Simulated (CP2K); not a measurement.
# PM6 run of CH6AlOSi (SMILES [CH3][Al][O][SiH3])

Aim: the vertical doublet–quartet gap of CH6AlOSi at PM6, from 2 runs. 

The calculation is run with CP2K 2026.2.

4 further runs of the same task are left out: 1 that didn't finish, 3 set aside as unsound or not needed. Runs told in other sessions of the task aren't counted.

**1. The molecule**

The species is CH6AlOSi (10 atoms), meant as a doublet with charge 0. SMILES: `[CH3][Al][O][SiH3]`. Geometry: relaxed at PBE0-D4/def2-TZVP. This is one conformer, not always the lowest.

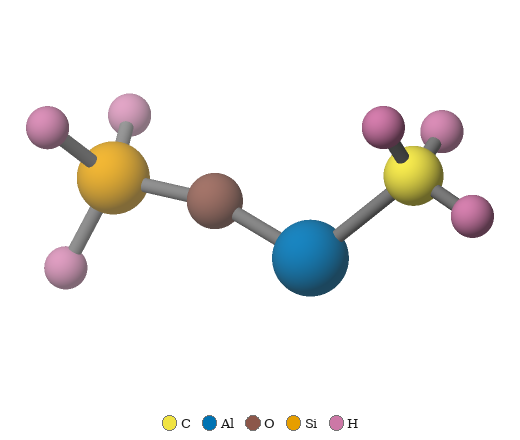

The structure, seen from a chosen angle (carbon yellow, aluminium blue, oxygen brown, silicon amber, hydrogen pink).

**2. A single-point energy at PM6**

mol.inp

```
&GLOBAL
    PROJECT mol
    RUN_TYPE ENERGY
    PRINT_LEVEL MEDIUM
&END GLOBAL

&FORCE_EVAL
    METHOD Quickstep
    &DFT
        MULTIPLICITY 2
        LSD T
        &QS
            METHOD PM6
            EPS_DEFAULT 1.0E-10
            &SE
                &COULOMB
                    CUTOFF [angstrom] 50
                    RC_RANGE [angstrom] 0
                &END COULOMB
                &EXCHANGE
                    CUTOFF [angstrom] 50
                    RC_RANGE [angstrom] 0
                &END EXCHANGE
            &END SE
        &END QS
        &POISSON
            PERIODIC NONE
            POISSON_SOLVER ANALYTIC
        &END POISSON
        &SCF
            SCF_GUESS ATOMIC
            EPS_SCF 1.0E-07
            MAX_SCF 150
            ADDED_MOS 2
            &DIAGONALIZATION
                ALGORITHM STANDARD
            &END DIAGONALIZATION
            &MIXING
                METHOD DIRECT_P_MIXING
                ALPHA 0.4
            &END MIXING
        &END SCF
        &PRINT
            &MOMENTS
                PERIODIC F
                REFERENCE COM
                MAX_MOMENT 1
            &END MOMENTS
            &MO ON
                ENERGIES T
                OCCUPATION_NUMBERS T
                NDIGITS 6
                &EACH
                    QS_SCF 0
                &END EACH
                ADD_LAST NUMERIC
            &END MO
            &HIRSHFELD OFF
            &END HIRSHFELD
        &END PRINT
    &END DFT
    &SUBSYS
        &CELL
            ABC 10.7 13.6 12.7
            PERIODIC NONE
        &END CELL
        &COORD
            SCALED T
            C    0.54729439   0.66037132   0.36796063
            Al   0.62605140   0.53675368   0.41325984
            O    0.54265888   0.46606985   0.49792126
            Si   0.49760280   0.37793015   0.57547244
            H    0.45899533   0.64345956   0.32834646
            H    0.52589252   0.70480515   0.43754331
            H    0.60579907   0.70332721   0.31477165
            H    0.58869626   0.29519485   0.57466929
            H    0.37394860   0.33981250   0.54088189
            H    0.48591121   0.41501838   0.68522835
        &END COORD
    &END SUBSYS
&END FORCE_EVAL
```

Launch:

```
OMP_NUM_THREADS=1 cp2k.psmp -i mol.inp > mol.out 2>&1
```

Standard output, shortened:

```text
CP2K| version string:                                       CP2K version 2026.2
[...]
 GLOBAL| Method name                                                        CP2K
[...]
 GLOBAL| Run type                                                         ENERGY
[...]
                             - Atoms:                                         10
[...]
                             - Spherical basis functions:                     32
[...]
 Number of electrons:                                                         12
[...]
     1 P_Mix/Diag. 0.40E+00    0.0     0.38547962       -16.9450184468 -1.69E+01
[...]
    24 DIIS/Diag.  0.24E-07    0.0     0.00000004       -22.8283275938 -3.55E-14
  *** SCF run converged in    24 steps ***
  Core-core repulsion energy [eV]:                           1093.53719912888300
  Core Hamiltonian energy [eV]:                             -1013.83804495087099
  Two-electron integral energy [eV]:                        -1401.77907827463059
  Electronic energy [eV]:                                   -1714.72758408818618
  Total energy [eV]:                                         -621.19038495930317
  Atomic reference energy [eV]:                               617.99743770553107
  Heat of formation [kcal/mol]:                               -73.63111870412040
[...]
 SE_DIPOLE| Moment [Debye]         -1.42233660      -1.29425023       1.57267379
 SE_DIPOLE| Derivative [a.u.]       0.00000000       0.00000000       0.00000000
 ENERGY| Total FORCE_EVAL ( QS ) energy [hartree]            -22.828327593843923
[...]
```

Run time: 0.28 s. Hardware: 1 thread of Arm Neoverse V2, shared host.

**3. The quartet**

molecule.inp

```
&global
    project_name molecule
    run_type ENERGY
    print_level MEDIUM
&end
&force_eval
    method QS
    &dft
        charge 0
        multiplicity 4
        lsd T
        &qs
            method PM6
            eps_default 1.0E-10
            &se
                &coulomb
                    cutoff [angstrom] 50
                    rc_range [angstrom] 0
                &end
                &exchange
                    cutoff [angstrom] 50
                    rc_range [angstrom] 0
                &end
            &end
        &end
        &poisson
            periodic NONE
            poisson_solver ANALYTIC
        &end
        &scf
            scf_guess ATOMIC
            eps_scf 1.0E-07
            max_scf 40
            &ot ON
                minimizer CG
                preconditioner FULL_SINGLE_INVERSE
            &end
            &outer_scf
                eps_scf 1.0E-07
                max_scf 10
            &end
        &end
        &print
            &moments
                periodic F
                reference COM
                max_moment 1
            &end
            &mo_cubes
                nlumo 3
                nhomo -1
                write_cube F
            &end
            &hirshfeld OFF
            &end
        &end
    &end
    &subsys
        &cell
            abc [angstrom] 10.7 13.6 12.7
            periodic NONE
        &end
        &coord
            SCALED T
            C    0.54729439   0.66037132   0.36796063
            Al   0.62605140   0.53675368   0.41325984
            O    0.54265888   0.46606985   0.49792126
            Si   0.49760280   0.37793015   0.57547244
            H    0.45899533   0.64345956   0.32834646
            H    0.52589252   0.70480515   0.43754331
            H    0.60579907   0.70332721   0.31477165
            H    0.58869626   0.29519485   0.57466929
            H    0.37394860   0.33981250   0.54088189
            H    0.48591121   0.41501838   0.68522835
        &end
    &end
&end
```

Launch:

```
OMP_NUM_THREADS=1 cp2k.psmp -i molecule.inp -o molecule.out
```

Standard output, shortened:

```text
CP2K| version string:                                       CP2K version 2026.2
[...]
 GLOBAL| Method name                                                        CP2K
[...]
 GLOBAL| Run type                                                         ENERGY
[...]
                             - Atoms:                                         10
[...]
                             - Spherical basis functions:                     32
[...]
 Number of electrons:                                                         13
[...]
     1 OT CG       0.80E-01    0.0     0.13048063       -18.2022611514 -1.82E+01
[...]
    35 OT CG       0.48E+00    0.0     0.00000010       -22.6385592812 -5.70E-12
  *** SCF run converged in    35 steps ***
  Core-core repulsion energy [eV]:                           1093.53719912888300
  Core Hamiltonian energy [eV]:                             -1011.36858109833474
  Two-electron integral energy [eV]:                        -1396.39028917999894
  Electronic energy [eV]:                                   -1709.56372568833422
  Total energy [eV]:                                         -616.02652655945110
  Atomic reference energy [eV]:                               617.99743770553107
  Heat of formation [kcal/mol]:                                45.45029435761961
[...]
 SE_DIPOLE| Moment [Debye]         -2.51489985      -0.22119768       1.75138285
 SE_DIPOLE| Derivative [a.u.]       0.00000000       0.00000000       0.00000000
 *** WARNING in qs_scf_post_se.F:140 :: Printing of MO cube files not ***
 *** implemented for Semi-Empirical method.                           ***
 ENERGY| Total FORCE_EVAL ( QS ) energy [hartree]            -22.638559281174743
[...]
```

Run time: 1.5 s. Hardware: 1 thread of Arm Neoverse V2, shared host.

**4. Outcome**

At PM6:

```
                                        quantity           value
                           doublet: total energy    -22.82833 Eh
                          doublet: dipole moment          2.48 D
     doublet: HOMO energy (highest over α and β)        -7.88 eV
      doublet: LUMO energy (lowest over α and β)        -0.64 eV
                      doublet: heat of formation  -73.6 kcal/mol
                           quartet: total energy    -22.63856 Eh
                          quartet: dipole moment          3.07 D
                      quartet: heat of formation   45.5 kcal/mol
vertical energy of the quartet above the doublet        5.164 eV
```

What this shows: At this shape the quartet lies 5.16 eV (119 kcal/mol) above the doublet.
